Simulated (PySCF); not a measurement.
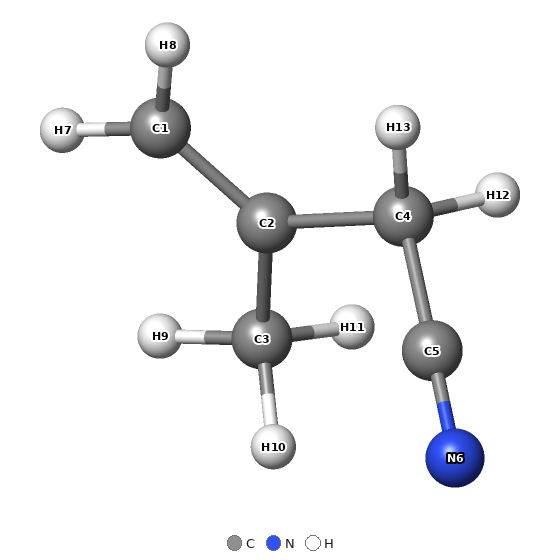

Geometry used (C₅H₇N (methallyl cyanide), SMILES C=C(C)CC#N).

Kohn-Sham orbital energies near the frontier, B3LYP/def2-SVPD (IEF-PCM tetrahydrofuran) with PySCF 2.14.0, at a PBE0-D3(BJ)/def2-SVP geometry (no frequency check); empty levels in grey, levels within 0.03 eV side by side.

> Where do the frontier orbitals lie?

HOMO at −7.35 eV, LUMO at −0.36 eV, 6.99 eV apart.

> List the levels with the atoms that carry most of them (a dash for levels above zero or within 0.03 eV of another, where shares mean little).

```csv
orbital,energy (eV),Löwdin shares
LUMO+1,0.31,–
LUMO,−0.36,"C1 26 %, C2 26 %, N6 9 %"
HOMO,−7.35,"C1 38 %, C2 34 %, C3 7 %"
HOMO−1,−9.24,"N6 34 %, C5 23 %, C4 11 %"
HOMO−2,−9.32,"N6 44 %, C5 32 %, C4 11 %"
```

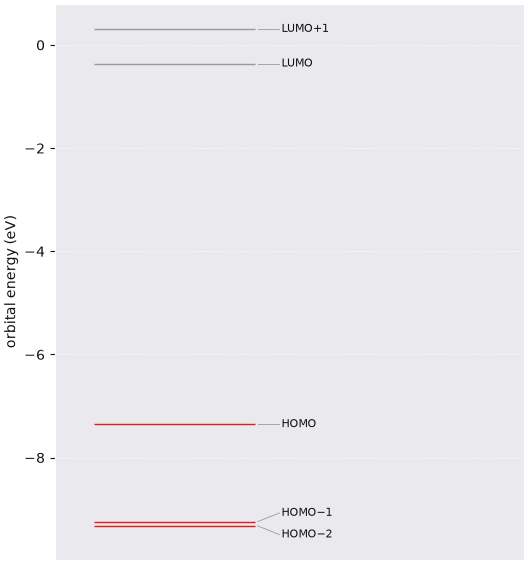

Caveats: one conformer of a flexible molecule; empty levels above zero depend strongly on the basis.

Time and hardware: the TDDFT B3LYP/def2-SVPD run behind this (13 atoms in its input) took 18 s of wall time on one thread (processor not recorded).
